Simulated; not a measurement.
# SiPH5OF2: molecular dynamics (part 1 of 5)

- system: SiPH5OF2
- method: RKS CAM-B3LYP-D4/def2-SVP

It belongs to a series of runs on one base structure; here: dynamics from the highest image of the converged band.

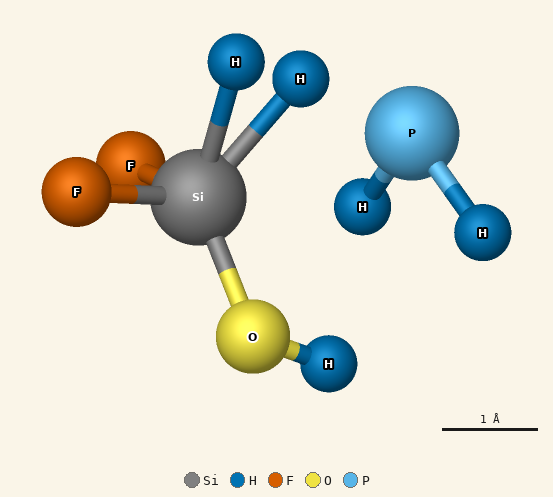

The structure as given in the input (ball-and-stick view, seen at a tilt). Bond lengths as drawn: F–Si 1.61 to 1.62 Å, H–O 0.96 Å, H–P 1.42 Å, H–Si 1.65 to 1.69 Å and O–Si 1.63 Å.

### Input file
```yaml
crystal:
  periodic: [false, false, false]
  atoms:
    - { symbol: Si, position_ang: [0.052916, -0.172652, 0.151576] }
    - { symbol: H, position_ang: [0.217845, 0.22671, 1.788982] }
    - { symbol: F, position_ang: [1.355717, 0.265801, -0.678281] }
    - { symbol: F, position_ang: [-0.776259, 1.213619, 0.12724] }
    - { symbol: O, position_ang: [-1.100794, -1.171774, -0.416621] }
    - { symbol: H, position_ang: [-0.855786, -2.099644, -0.500005] }
    - { symbol: P, position_ang: [1.519359, -2.180653, 1.028448] }
    - { symbol: H, position_ang: [0.447757, -3.11558, 0.945215] }
    - { symbol: H, position_ang: [1.924437, -2.27081, -0.328384] }
    - { symbol: H, position_ang: [0.707211, -0.606517, 1.607629] }
basis:
  gaussian: { orbitals: def2-SVP }
hamiltonian:
  xc: cam_b3lyp
  dispersion: d4
md:
  timestep: 0.5
  n_steps: 200
  ensemble: nve
  temperature: 300.0
  initial_velocities: maxwell_boltzmann
  seed: 7556
```

Run on 4 threads of Arm Neoverse V1, 24 GiB of memory available, shared host.

Run as:
```bash
dft run input.yaml --threads 4 --pin off --max-ram 5120MiB --backend cpu --events-out ev --progress --plain --runs-dir out
```

### The program's output
```
Engine: dft, aarch64-unknown-linux-gnu
Functional definition: CAM-B3LYP
  parameter alpha = 0.19
  parameter beta = 0.46
  parameter omega = 0.33/bohr
  parameter ac = 0.81
  exchange = (1 - alpha - beta)*b88_x + beta*b88_x_sr(omega) + alpha*exact_x + beta*exact_x_lr(omega)
  correlation = (1 - ac)*vwn5_c + ac*lyp_c
1038 factors; integrals over basis functions are off by at most 3.8e-4 eV
360 factors; integrals over basis functions are off by at most 7.2e-7 eV
mean field evaluation 1: about -24711.0034 eV, gradient 5.9e1 eV
mean field evaluation 2: about -24707.6304 eV, gradient 7.6e1 eV
mean field evaluation 4: about -24716.7623 eV, gradient 2.3e0 eV
mean field evaluation 8: about -24716.7786 eV, gradient 1.2e-1 eV
mean field evaluation 16: about -24716.7786 eV, gradient 6.0e-5 eV
mean field -24716.77861413 eV, -908.3248604352 hartree, gradient 6.0e-5 eV, S^2 0.000000; 0 other end points of the search recorded, 0 dependent functions left out
the calculation of the forces begins
reference -24716.77872308 eV, -908.3248644390 hartree; 30, 30 occupied and 73, 73 virtual orbitals, 1038 factors
md step     0: t =     0.00 fs  T =   300.0 K  F+E_penalty+E_count = -24716.97006293 eV  E_kin = 0.310224 eV  conserved = -24716.65983894 eV  (27 SCF iters)
these checks for a lower state are left out or cut short: starts, cluster_reference, orbital_swaps, neighbouring_geometries, increment
1038 factors; integrals over basis functions are off by at most 3.8e-4 eV
360 factors; integrals over basis functions are off by at most 7.1e-7 eV
mean field -24716.77337370 eV, -908.3246678526 hartree, gradient 4.8e-5 eV, S^2 0.000000; 0 other end points of the search recorded, 0 dependent functions left out
the calculation of the forces begins
reference -24716.77348287 eV, -908.3246718645 hartree; 30, 30 occupied and 73, 73 virtual orbitals, 1038 factors
md step     1: t =     0.50 fs  T =   295.2 K  F+E_penalty+E_count = -24716.96493391 eV  E_kin = 0.305236 eV  conserved = -24716.65969768 eV  (27 SCF iters, 3 dispersion substeps)
[... from here on the SCF iterations and repeated set-up lines of each step are left out, up to the last step ...]
md step     2: t =     1.00 fs  T =   282.5 K  F+E_penalty+E_count = -24716.95156550 eV  E_kin = 0.292167 eV  conserved = -24716.65939840 eV  (27 SCF iters, 3 dispersion substeps)
md step     3: t =     1.50 fs  T =   266.4 K  F+E_penalty+E_count = -24716.93457364 eV  E_kin = 0.275499 eV  conserved = -24716.65907471 eV  (27 SCF iters, 3 dispersion substeps)
md step     4: t =     2.00 fs  T =   251.6 K  F+E_penalty+E_count = -24716.91903791 eV  E_kin = 0.260203 eV  conserved = -24716.65883487 eV  (27 SCF iters, 3 dispersion substeps)
md step     5: t =     2.50 fs  T =   241.8 K  F+E_penalty+E_count = -24716.90875563 eV  E_kin = 0.250015 eV  conserved = -24716.65874097 eV  (26 SCF iters, 3 dispersion substeps)
md step     6: t =     3.00 fs  T =   238.3 K  F+E_penalty+E_count = -24716.90522337 eV  E_kin = 0.246419 eV  conserved = -24716.65880484 eV  (27 SCF iters, 3 dispersion substeps)
md step     7: t =     3.50 fs  T =   240.3 K  F+E_penalty+E_count = -24716.90744413 eV  E_kin = 0.248456 eV  conserved = -24716.65898774 eV  (27 SCF iters, 3 dispersion substeps)
md step     8: t =     4.00 fs  T =   245.0 K  F+E_penalty+E_count = -24716.91258202 eV  E_kin = 0.253382 eV  conserved = -24716.65919984 eV  (26 SCF iters, 3 dispersion substeps)
md step     9: t =     4.50 fs  T =   249.6 K  F+E_penalty+E_count = -24716.91743022 eV  E_kin = 0.258113 eV  conserved = -24716.65931704 eV  (26 SCF iters, 3 dispersion substeps)
md step    10: t =     5.00 fs  T =   252.5 K  F+E_penalty+E_count = -24716.92036177 eV  E_kin = 0.261124 eV  conserved = -24716.65923818 eV  (26 SCF iters, 3 dispersion substeps)
md step    11: t =     5.50 fs  T =   255.2 K  F+E_penalty+E_count = -24716.92284565 eV  E_kin = 0.263870 eV  conserved = -24716.65897580 eV  (26 SCF iters, 3 dispersion substeps)
md step    12: t =     6.00 fs  T =   261.6 K  F+E_penalty+E_count = -24716.92917539 eV  E_kin = 0.270467 eV  conserved = -24716.65870849 eV  (26 SCF iters, 3 dispersion substeps)
md step    13: t =     6.50 fs  T =   275.6 K  F+E_penalty+E_count = -24716.94371474 eV  E_kin = 0.285026 eV  conserved = -24716.65868924 eV  (26 SCF iters, 3 dispersion substeps)
md step    14: t =     7.00 fs  T =   297.9 K  F+E_penalty+E_count = -24716.96712694 eV  E_kin = 0.308098 eV  conserved = -24716.65902860 eV  (26 SCF iters, 3 dispersion substeps)
md step    15: t =     7.50 fs  T =   324.2 K  F+E_penalty+E_count = -24716.99485250 eV  E_kin = 0.335298 eV  conserved = -24716.65955442 eV  (26 SCF iters, 3 dispersion substeps)
md step    16: t =     8.00 fs  T =   348.0 K  F+E_penalty+E_count = -24717.01978421 eV  E_kin = 0.359876 eV  conserved = -24716.65990782 eV  (25 SCF iters, 3 dispersion substeps)
md step    17: t =     8.50 fs  T =   365.4 K  F+E_penalty+E_count = -24717.03760507 eV  E_kin = 0.377814 eV  conserved = -24716.65979110 eV  (26 SCF iters, 3 dispersion substeps)
md step    18: t =     9.00 fs  T =   379.0 K  F+E_penalty+E_count = -24717.05110285 eV  E_kin = 0.391914 eV  conserved = -24716.65918910 eV  (26 SCF iters, 3 dispersion substeps)
md step    19: t =     9.50 fs  T =   398.1 K  F+E_penalty+E_count = -24717.07013300 eV  E_kin = 0.411683 eV  conserved = -24716.65844985 eV  (26 SCF iters, 3 dispersion substeps)
md step    20: t =    10.00 fs  T =   433.4 K  F+E_penalty+E_count = -24717.10622379 eV  E_kin = 0.448133 eV  conserved = -24716.65809046 eV  (26 SCF iters, 3 dispersion substeps)
md step    21: t =    10.50 fs  T =   489.8 K  F+E_penalty+E_count = -24717.16491741 eV  E_kin = 0.506542 eV  conserved = -24716.65837538 eV  (26 SCF iters, 3 dispersion substeps)
md step    22: t =    11.00 fs  T =   563.6 K  F+E_penalty+E_count = -24717.24193238 eV  E_kin = 0.582843 eV  conserved = -24716.65908927 eV  (26 SCF iters, 3 dispersion substeps)
md step    23: t =    11.50 fs  T =   644.5 K  F+E_penalty+E_count = -24717.32626579 eV  E_kin = 0.666472 eV  conserved = -24716.65979350 eV  (27 SCF iters, 3 dispersion substeps)
md step    24: t =    12.00 fs  T =   721.9 K  F+E_penalty+E_count = -24717.40673984 eV  E_kin = 0.746539 eV  conserved = -24716.66020059 eV  (26 SCF iters, 3 dispersion substeps)
md step    25: t =    12.50 fs  T =   789.5 K  F+E_penalty+E_count = -24717.47668482 eV  E_kin = 0.816429 eV  conserved = -24716.66025581 eV  (27 SCF iters, 3 dispersion substeps)
md step    26: t =    13.00 fs  T =   846.3 K  F+E_penalty+E_count = -24717.53517190 eV  E_kin = 0.875154 eV  conserved = -24716.66001764 eV  (27 SCF iters, 3 dispersion substeps)
md step    27: t =    13.50 fs  T =   896.0 K  F+E_penalty+E_count = -24717.58608796 eV  E_kin = 0.926513 eV  conserved = -24716.65957504 eV  (28 SCF iters, 3 dispersion substeps)
md step    28: t =    14.00 fs  T =   945.1 K  F+E_penalty+E_count = -24717.63637716 eV  E_kin = 0.977306 eV  conserved = -24716.65907103 eV  (28 SCF iters, 3 dispersion substeps)
md step    29: t =    14.50 fs  T =  1000.8 K  F+E_penalty+E_count = -24717.69365014 eV  E_kin = 1.034884 eV  conserved = -24716.65876639 eV  (27 SCF iters, 3 dispersion substeps)
md step    30: t =    15.00 fs  T =  1067.0 K  F+E_penalty+E_count = -24717.76229457 eV  E_kin = 1.103343 eV  conserved = -24716.65895151 eV  (25 SCF iters, 3 dispersion substeps)
md step    31: t =    15.50 fs  T =  1140.7 K  F+E_penalty+E_count = -24717.83928509 eV  E_kin = 1.179588 eV  conserved = -24716.65969745 eV  (26 SCF iters, 3 dispersion substeps)
md step    32: t =    16.00 fs  T =  1211.4 K  F+E_penalty+E_count = -24717.91332953 eV  E_kin = 1.252662 eV  conserved = -24716.66066793 eV  (25 SCF iters, 3 dispersion substeps)
md step    33: t =    16.50 fs  T =  1265.8 K  F+E_penalty+E_count = -24717.97019295 eV  E_kin = 1.308973 eV  conserved = -24716.66122035 eV  (27 SCF iters, 3 dispersion substeps)
md step    34: t =    17.00 fs  T =  1297.4 K  F+E_penalty+E_count = -24718.00243461 eV  E_kin = 1.341617 eV  conserved = -24716.66081807 eV  (26 SCF iters, 3 dispersion substeps)
md step    35: t =    17.50 fs  T =  1312.6 K  F+E_penalty+E_count = -24718.01697931 eV  E_kin = 1.357383 eV  conserved = -24716.65959624 eV  (27 SCF iters, 3 dispersion substeps)
md step    36: t =    18.00 fs  T =  1328.6 K  F+E_penalty+E_count = -24718.03239184 eV  E_kin = 1.373849 eV  conserved = -24716.65854314 eV  (27 SCF iters, 3 dispersion substeps)
md step    37: t =    18.50 fs  T =  1359.3 K  F+E_penalty+E_count = -24718.06425507 eV  E_kin = 1.405654 eV  conserved = -24716.65860139 eV  (27 SCF iters, 3 dispersion substeps)
md step    38: t =    19.00 fs  T =  1404.4 K  F+E_penalty+E_count = -24718.11181691 eV  E_kin = 1.452266 eV  conserved = -24716.65955101 eV  (27 SCF iters, 3 dispersion substeps)
md step    39: t =    19.50 fs  T =  1451.1 K  F+E_penalty+E_count = -24718.16091944 eV  E_kin = 1.500507 eV  conserved = -24716.66041268 eV  (26 SCF iters, 3 dispersion substeps)
md step    40: t =    20.00 fs  T =  1486.7 K  F+E_penalty+E_count = -24718.19799315 eV  E_kin = 1.537362 eV  conserved = -24716.66063084 eV  (28 SCF iters, 3 dispersion substeps)
md step    41: t =    20.50 fs  T =  1507.2 K  F+E_penalty+E_count = -24718.21885685 eV  E_kin = 1.558520 eV  conserved = -24716.66033724 eV  (26 SCF iters, 3 dispersion substeps)
md step    42: t =    21.00 fs  T =  1516.0 K  F+E_penalty+E_count = -24718.22752229 eV  E_kin = 1.567641 eV  conserved = -24716.65988173 eV  (25 SCF iters, 3 dispersion substeps)
md step    43: t =    21.50 fs  T =  1519.7 K  F+E_penalty+E_count = -24718.23093754 eV  E_kin = 1.571474 eV  conserved = -24716.65946366 eV  (26 SCF iters, 3 dispersion substeps)
md step    44: t =    22.00 fs  T =  1524.5 K  F+E_penalty+E_count = -24718.23551385 eV  E_kin = 1.576404 eV  conserved = -24716.65910971 eV  (27 SCF iters, 3 dispersion substeps)
md step    45: t =    22.50 fs  T =  1535.5 K  F+E_penalty+E_count = -24718.24673066 eV  E_kin = 1.587863 eV  conserved = -24716.65886785 eV  (27 SCF iters, 3 dispersion substeps)
md step    46: t =    23.00 fs  T =  1556.5 K  F+E_penalty+E_count = -24718.26851426 eV  E_kin = 1.609594 eV  conserved = -24716.65892035 eV  (27 SCF iters, 3 dispersion substeps)
md step    47: t =    23.50 fs  T =  1586.7 K  F+E_penalty+E_count = -24718.30016883 eV  E_kin = 1.640756 eV  conserved = -24716.65941268 eV  (26 SCF iters, 3 dispersion substeps)
md step    48: t =    24.00 fs  T =  1618.8 K  F+E_penalty+E_count = -24718.33406413 eV  E_kin = 1.673920 eV  conserved = -24716.66014365 eV  (27 SCF iters, 3 dispersion substeps)
md step    49: t =    24.50 fs  T =  1642.6 K  F+E_penalty+E_count = -24718.35915397 eV  E_kin = 1.698622 eV  conserved = -24716.66053242 eV  (27 SCF iters, 3 dispersion substeps)
md step    50: t =    25.00 fs  T =  1653.4 K  F+E_penalty+E_count = -24718.36987362 eV  E_kin = 1.709788 eV  conserved = -24716.66008564 eV  (27 SCF iters, 3 dispersion substeps)
md step    51: t =    25.50 fs  T =  1657.4 K  F+E_penalty+E_count = -24718.37292926 eV  E_kin = 1.713847 eV  conserved = -24716.65908264 eV  (27 SCF iters, 3 dispersion substeps)
md step    52: t =    26.00 fs  T =  1667.4 K  F+E_penalty+E_count = -24718.38274182 eV  E_kin = 1.724205 eV  conserved = -24716.65853728 eV  (26 SCF iters, 3 dispersion substeps)
md step    53: t =    26.50 fs  T =  1690.5 K  F+E_penalty+E_count = -24718.40709123 eV  E_kin = 1.748079 eV  conserved = -24716.65901185 eV  (28 SCF iters, 3 dispersion substeps)
md step    54: t =    27.00 fs  T =  1720.8 K  F+E_penalty+E_count = -24718.43929777 eV  E_kin = 1.779396 eV  conserved = -24716.65990223 eV  (28 SCF iters, 3 dispersion substeps)
md step    55: t =    27.50 fs  T =  1746.6 K  F+E_penalty+E_count = -24718.46642440 eV  E_kin = 1.806088 eV  conserved = -24716.66033669 eV  (27 SCF iters, 3 dispersion substeps)
md step    56: t =    28.00 fs  T =  1761.6 K  F+E_penalty+E_count = -24718.48178867 eV  E_kin = 1.821670 eV  conserved = -24716.66011833 eV  (28 SCF iters, 3 dispersion substeps)
md step    57: t =    28.50 fs  T =  1768.6 K  F+E_penalty+E_count = -24718.48844340 eV  E_kin = 1.828842 eV  conserved = -24716.65960115 eV  (29 SCF iters, 3 dispersion substeps)
md step    58: t =    29.00 fs  T =  1774.6 K  F+E_penalty+E_count = -24718.49429035 eV  E_kin = 1.835114 eV  conserved = -24716.65917603 eV  (29 SCF iters, 3 dispersion substeps)
md step    59: t =    29.50 fs  T =  1786.1 K  F+E_penalty+E_count = -24718.50593457 eV  E_kin = 1.846931 eV  conserved = -24716.65900316 eV  (30 SCF iters, 3 dispersion substeps)
md step    60: t =    30.00 fs  T =  1805.5 K  F+E_penalty+E_count = -24718.52604337 eV  E_kin = 1.867004 eV  conserved = -24716.65903958 eV  (30 SCF iters, 3 dispersion substeps)
md step    61: t =    30.50 fs  T =  1832.5 K  F+E_penalty+E_count = -24718.55418848 eV  E_kin = 1.894987 eV  conserved = -24716.65920151 eV  (28 SCF iters, 3 dispersion substeps)
md step    62: t =    31.00 fs  T =  1865.0 K  F+E_penalty+E_count = -24718.58807325 eV  E_kin = 1.928610 eV  conserved = -24716.65946294 eV  (30 SCF iters, 3 dispersion substeps)
md step    63: t =    31.50 fs  T =  1899.1 K  F+E_penalty+E_count = -24718.62359214 eV  E_kin = 1.963786 eV  conserved = -24716.65980627 eV  (30 SCF iters, 3 dispersion substeps)
md step    64: t =    32.00 fs  T =  1929.4 K  F+E_penalty+E_count = -24718.65521542 eV  E_kin = 1.995139 eV  conserved = -24716.66007688 eV  (30 SCF iters, 3 dispersion substeps)
md step    65: t =    32.50 fs  T =  1952.3 K  F+E_penalty+E_count = -24718.67880795 eV  E_kin = 2.018844 eV  conserved = -24716.65996367 eV  (31 SCF iters, 3 dispersion substeps)
md step    66: t =    33.00 fs  T =  1969.7 K  F+E_penalty+E_count = -24718.69619916 eV  E_kin = 2.036854 eV  conserved = -24716.65934476 eV  (31 SCF iters, 3 dispersion substeps)
md step    67: t =    33.50 fs  T =  1989.8 K  F+E_penalty+E_count = -24718.71631064 eV  E_kin = 2.057565 eV  conserved = -24716.65874603 eV  (30 SCF iters, 3 dispersion substeps)
md step    68: t =    34.00 fs  T =  2019.6 K  F+E_penalty+E_count = -24718.74734970 eV  E_kin = 2.088416 eV  conserved = -24716.65893411 eV  (30 SCF iters, 3 dispersion substeps)
md step    69: t =    34.50 fs  T =  2056.5 K  F+E_penalty+E_count = -24718.78639353 eV  E_kin = 2.126564 eV  conserved = -24716.65982963 eV  (30 SCF iters, 3 dispersion substeps)
md step    70: t =    35.00 fs  T =  2088.9 K  F+E_penalty+E_count = -24718.82063311 eV  E_kin = 2.160089 eV  conserved = -24716.66054393 eV  (30 SCF iters, 3 dispersion substeps)
md step    71: t =    35.50 fs  T =  2107.4 K  F+E_penalty+E_count = -24718.83974012 eV  E_kin = 2.179242 eV  conserved = -24716.66049839 eV  (30 SCF iters, 3 dispersion substeps)
md step    72: t =    36.00 fs  T =  2112.6 K  F+E_penalty+E_count = -24718.84445583 eV  E_kin = 2.184593 eV  conserved = -24716.65986285 eV  (30 SCF iters, 3 dispersion substeps)
md step    73: t =    36.50 fs  T =  2113.4 K  F+E_penalty+E_count = -24718.84456337 eV  E_kin = 2.185431 eV  conserved = -24716.65913230 eV  (29 SCF iters, 3 dispersion substeps)
md step    74: t =    37.00 fs  T =  2120.5 K  F+E_penalty+E_count = -24718.85150094 eV  E_kin = 2.192812 eV  conserved = -24716.65868845 eV  (30 SCF iters, 3 dispersion substeps)
md step    75: t =    37.50 fs  T =  2140.6 K  F+E_penalty+E_count = -24718.87223996 eV  E_kin = 2.213574 eV  conserved = -24716.65866641 eV  (30 SCF iters, 3 dispersion substeps)
md step    76: t =    38.00 fs  T =  2174.0 K  F+E_penalty+E_count = -24718.90712410 eV  E_kin = 2.248100 eV  conserved = -24716.65902427 eV  (30 SCF iters, 3 dispersion substeps)
md step    77: t =    38.50 fs  T =  2215.5 K  F+E_penalty+E_count = -24718.95064767 eV  E_kin = 2.291028 eV  conserved = -24716.65961981 eV  (30 SCF iters, 3 dispersion substeps)
md step    78: t =    39.00 fs  T =  2256.5 K  F+E_penalty+E_count = -24718.99359770 eV  E_kin = 2.333364 eV  conserved = -24716.66023386 eV  (29 SCF iters, 3 dispersion substeps)
md step    79: t =    39.50 fs  T =  2287.8 K  F+E_penalty+E_count = -24719.02638811 eV  E_kin = 2.365815 eV  conserved = -24716.66057349 eV  (29 SCF iters, 3 dispersion substeps)
md step    80: t =    40.00 fs  T =  2304.8 K  F+E_penalty+E_count = -24719.04374291 eV  E_kin = 2.383386 eV  conserved = -24716.66035716 eV  (29 SCF iters, 3 dispersion substeps)
md step    81: t =    40.50 fs  T =  2310.7 K  F+E_penalty+E_count = -24719.04899402 eV  E_kin = 2.389455 eV  conserved = -24716.65953920 eV  (29 SCF iters, 3 dispersion substeps)
md step    82: t =    41.00 fs  T =  2316.7 K  F+E_penalty+E_count = -24719.05427398 eV  E_kin = 2.395662 eV  conserved = -24716.65861234 eV  (27 SCF iters, 3 dispersion substeps)
md step    83: t =    41.50 fs  T =  2334.8 K  F+E_penalty+E_count = -24719.07278138 eV  E_kin = 2.414322 eV  conserved = -24716.65845928 eV  (27 SCF iters, 3 dispersion substeps)
md step    84: t =    42.00 fs  T =  2366.2 K  F+E_penalty+E_count = -24719.10626869 eV  E_kin = 2.446886 eV  conserved = -24716.65938292 eV  (28 SCF iters, 3 dispersion substeps)
md step    85: t =    42.50 fs  T =  2398.9 K  F+E_penalty+E_count = -24719.14117968 eV  E_kin = 2.480613 eV  conserved = -24716.66056648 eV  (27 SCF iters, 3 dispersion substeps)
md step    86: t =    43.00 fs  T =  2416.8 K  F+E_penalty+E_count = -24719.16018661 eV  E_kin = 2.499168 eV  conserved = -24716.66101814 eV  (27 SCF iters, 3 dispersion substeps)
md step    87: t =    43.50 fs  T =  2413.7 K  F+E_penalty+E_count = -24719.15650275 eV  E_kin = 2.495957 eV  conserved = -24716.66054616 eV  (26 SCF iters, 3 dispersion substeps)
md step    88: t =    44.00 fs  T =  2396.0 K  F+E_penalty+E_count = -24719.13724504 eV  E_kin = 2.477629 eV  conserved = -24716.65961586 eV  (26 SCF iters, 3 dispersion substeps)
md step    89: t =    44.50 fs  T =  2377.1 K  F+E_penalty+E_count = -24719.11686539 eV  E_kin = 2.458089 eV  conserved = -24716.65877600 eV  (27 SCF iters, 3 dispersion substeps)
md step    90: t =    45.00 fs  T =  2369.5 K  F+E_penalty+E_count = -24719.10863127 eV  E_kin = 2.450272 eV  conserved = -24716.65835928 eV  (27 SCF iters, 3 dispersion substeps)
md step    91: t =    45.50 fs  T =  2379.6 K  F+E_penalty+E_count = -24719.11918180 eV  E_kin = 2.460712 eV  conserved = -24716.65847028 eV  (26 SCF iters, 3 dispersion substeps)
md step    92: t =    46.00 fs  T =  2405.8 K  F+E_penalty+E_count = -24719.14682467 eV  E_kin = 2.487764 eV  conserved = -24716.65906072 eV  (27 SCF iters, 3 dispersion substeps)
md step    93: t =    46.50 fs  T =  2439.3 K  F+E_penalty+E_count = -24719.18233427 eV  E_kin = 2.522388 eV  conserved = -24716.65994637 eV  (26 SCF iters, 3 dispersion substeps)
md step    94: t =    47.00 fs  T =  2467.1 K  F+E_penalty+E_count = -24719.21191175 eV  E_kin = 2.551143 eV  conserved = -24716.66076869 eV  (26 SCF iters, 3 dispersion substeps)
md step    95: t =    47.50 fs  T =  2477.5 K  F+E_penalty+E_count = -24719.22295804 eV  E_kin = 2.561930 eV  conserved = -24716.66102843 eV  (26 SCF iters, 3 dispersion substeps)
md step    96: t =    48.00 fs  T =  2467.4 K  F+E_penalty+E_count = -24719.21181562 eV  E_kin = 2.551465 eV  conserved = -24716.66035091 eV  (26 SCF iters, 3 dispersion substeps)
md step    97: t =    48.50 fs  T =  2446.6 K  F+E_penalty+E_count = -24719.18896694 eV  E_kin = 2.529987 eV  conserved = -24716.65897966 eV  (26 SCF iters, 3 dispersion substeps)
md step    98: t =    49.00 fs  T =  2433.8 K  F+E_penalty+E_count = -24719.17468110 eV  E_kin = 2.516710 eV  conserved = -24716.65797095 eV  (26 SCF iters, 3 dispersion substeps)
md step    99: t =    49.50 fs  T =  2441.9 K  F+E_penalty+E_count = -24719.18344455 eV  E_kin = 2.525130 eV  conserved = -24716.65831470 eV  (26 SCF iters, 3 dispersion substeps)
md step   100: t =    50.00 fs  T =  2466.4 K  F+E_penalty+E_count = -24719.21018358 eV  E_kin = 2.550484 eV  conserved = -24716.65969989 eV  (26 SCF iters, 3 dispersion substeps)
md step   101: t =    50.50 fs  T =  2489.0 K  F+E_penalty+E_count = -24719.23471007 eV  E_kin = 2.573853 eV  conserved = -24716.66085720 eV  (26 SCF iters, 3 dispersion substeps)
md step   102: t =    51.00 fs  T =  2493.8 K  F+E_penalty+E_count = -24719.23972923 eV  E_kin = 2.578742 eV  conserved = -24716.66098742 eV  (26 SCF iters, 3 dispersion substeps)
```

Run time: the CAM-B3LYP-D4/def2-SVP dynamics run behind this (10 atoms in its input) took 5 min of wall time on 4 threads of Arm Neoverse V1. The machine was shared with other jobs. The program was a development build.
